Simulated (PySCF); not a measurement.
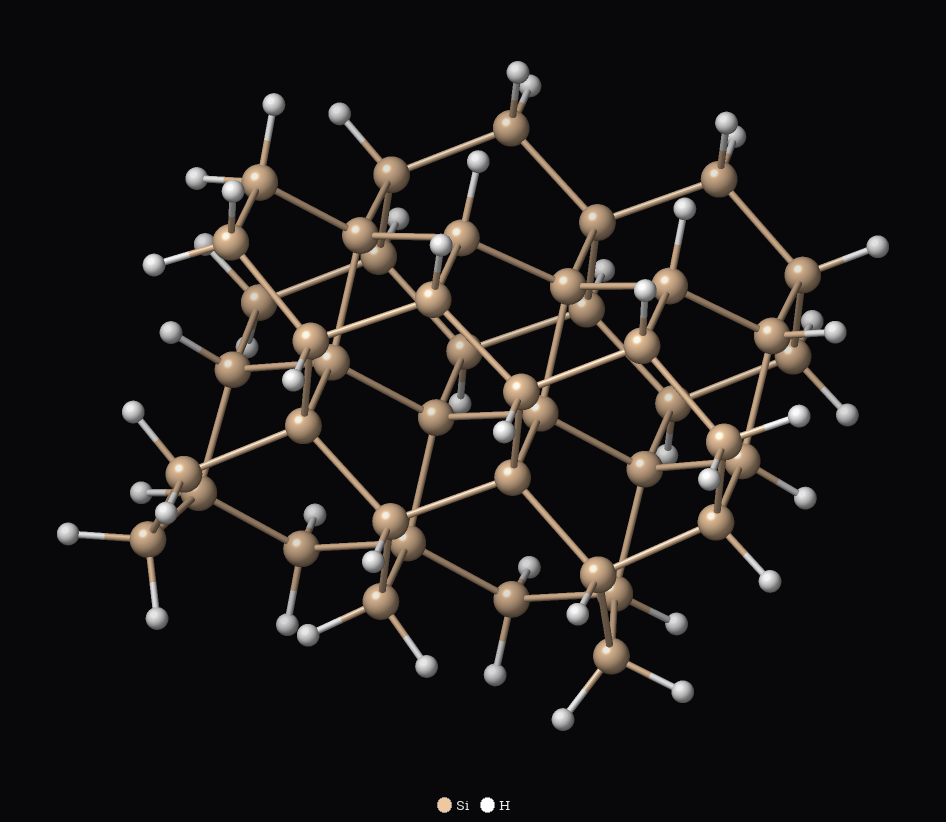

The computed structure is the end point of a GFN1-xTB optimisation. No frequency run is at hand to confirm it as a minimum. Method: PBE/6-31G*, gas phase (PySCF 2.14.0). Excitations: vertical, linear response.

Computed properties:

The species is Si₄₃H₄₆.
- dipole moment: 0.47 D
- HOMO energy (Kohn–Sham orbital): −5.52 eV
- LUMO energy (Kohn–Sham orbital): −2.51 eV
- HOMO–LUMO gap: 3.01 eV
- mean static polarisability: 1229.7 bohr³
- lowest vertical singlet excitation: 3.04 eV
- its oscillator strength: 0.000

The geometry is semi-empirical. Around Si such bond lengths and angles can be off by a tenth of an ångström or more and by several degrees, and values that hang on the shape move with them.

Time and hardware: the TDDFT PBE/6-31G* run behind this (89 atoms in its input) took 1.9 min of wall time on 8 threads of Arm Neoverse V1, with a peak memory of 6.1 GiB. The host was shared with other jobs, which can slow a run.
